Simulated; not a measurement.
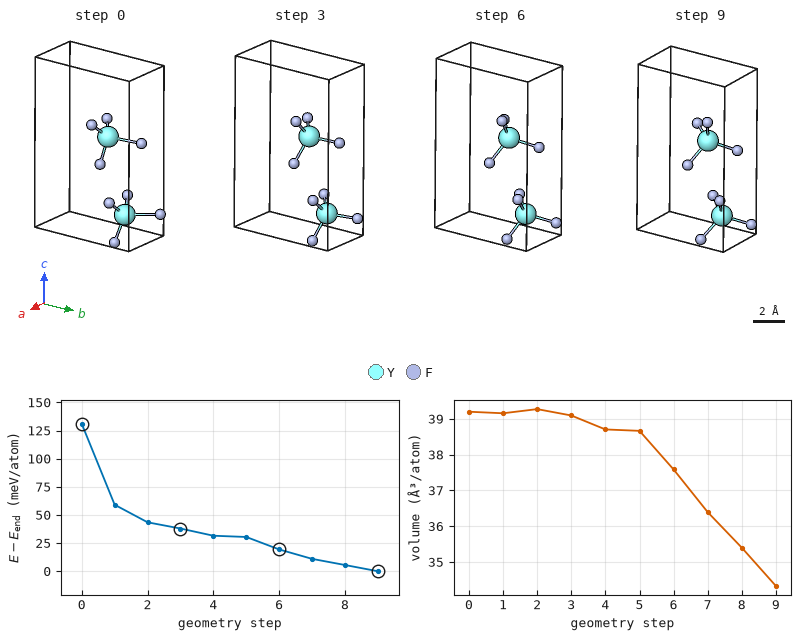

Frames of a relaxation of a crystal of YF₄ (a generated structure, set up in P1) (coarse preliminary run), marked on the history of the run. Style: ball-and-stick. Shown: the cell of the calculation, reduced to other axes, slightly off an axis. Lengths and directions refer to the drawn axes.

These are results of an electronic-structure code, DFT PBE, scalar-relativistic, plane waves, PAW, not measurements. Set-up: plane-wave cutoff 420 eV; k-point mesh 6 × 6 × 6; occupations gaussian; smearing width 0.2 eV; no spin polarisation; cell and atoms relaxed; force threshold 0.025 eV/Å; at most 60 steps.

Q: What happens along the run?

A: The run was cut off at its time limit before the relaxation converged, so the last structure is only a point on the way. The atom that moves furthest relative to the cell is an F atom (1.37 Å roughly along [2 3 1]). By element the largest moves are F 1.37 Å, Y 0.25 Å. The volume changes by −12.4 %, with a 6.462 → 6.350 Å (−1.7 %), b 6.512 → 6.007 Å (−7.7 %), c 11.288 → 10.919 Å (−3.3 %), α 105.9° → 105.5°, β 90.5° → 93.7°, γ 119.4° → 118.6°. Among the contacts that change: F–Y 2.381 → 2.071 Å, F–Y 1.898 → 2.106 Å, F–Y 2.307 → 2.122 Å, F–Y 1.929 → 2.098 Å. Bond angles that change, for instance: F–Y–F 98.8° → 111.2°, F–Y–F 95.1° → 106.0°, F–Y–F 110.5° → 104.3°. The space group stays P1 (No. 1). After 9 geometry steps the energy has fallen by 131 meV per atom. Largest force component: 2.8 eV/Å at the start, 0.31 eV/Å at the end. Pressure: 0.36 GPa at the start and −0.80 GPa at the end. From step 0 to 3: F atoms move most (0.42 Å), volume −0.3 %, energy −93.0 meV per atom. From step 3 to 6: an F atom moves most (0.54 Å), volume −3.9 %, energy −18.6 meV per atom. From step 6 to 9: an F atom moves most (0.53 Å), volume −8.7 %, energy −19.4 meV per atom.

The PBE cell relaxation behind this (10 atoms in its input) was stopped at its time limit after 9.6 min of wall time on one thread of AMD EPYC 9R45 (Zen 5), with a peak memory of 1.8 GiB. The command was `dft run input.yaml --threads 1 --pin off --max-ram 2560MiB --backend cpu --events-out ev --progress --plain --runs-dir out`. The host was shared with other jobs. The program was a development build.
